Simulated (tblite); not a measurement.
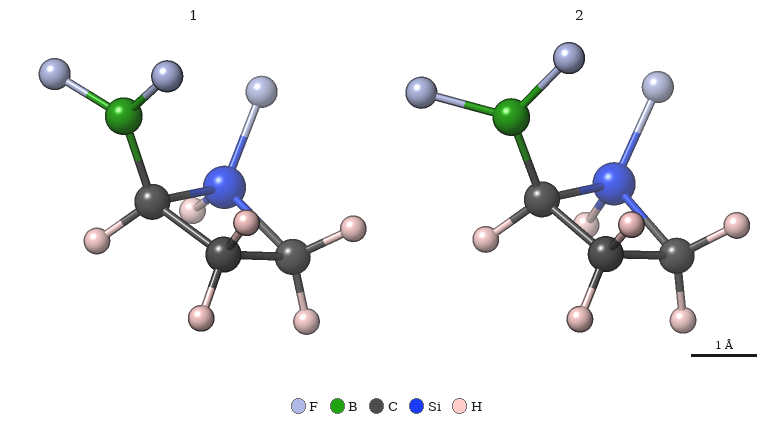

Two geometries of C$_{3}$H$_{6}$BF$_{3}$Si, drawn at one scale. One is the start of a relaxation, the other its converged end. The picture is a ball-and-stick view, seen from a free direction.

Level of theory: tblite, GFN2-xTB geometry optimisation, gas phase. 

### Which geometry has the lower energy?

Structure 1 is the relaxed one. The atom that moves furthest after the best rigid fit is an F atom (0.51 Å). Largest moves by element: F 0.51 Å, H 0.28 Å, C 0.09 Å, Si 0.09 Å, B 0.06 Å. Among the contacts that change: B–F 1.461 → 1.325 Å, B–F 1.438 → 1.322 Å, C–Si 1.846 → 1.929 Å, F–Si 1.668 → 1.614 Å. Among the angles between lasting bonds that change: C–Si–H 113.6° → 126.3°, F–Si–H 115.5° → 103.6°, H–C–H 115.8° → 107.1°. Among other motions, torsion angles change about B–C by about 25°. Over 61 geometry steps the energy falls by 101.0 kJ/mol.

The GFN2-xTB geometry optimisation behind this (14 atoms in its input) needed 1.3 s of wall time on one thread of Intel Xeon at 2.5 GHz, with a peak memory of 0.18 GiB. The host was shared with other jobs, which can slow a run.
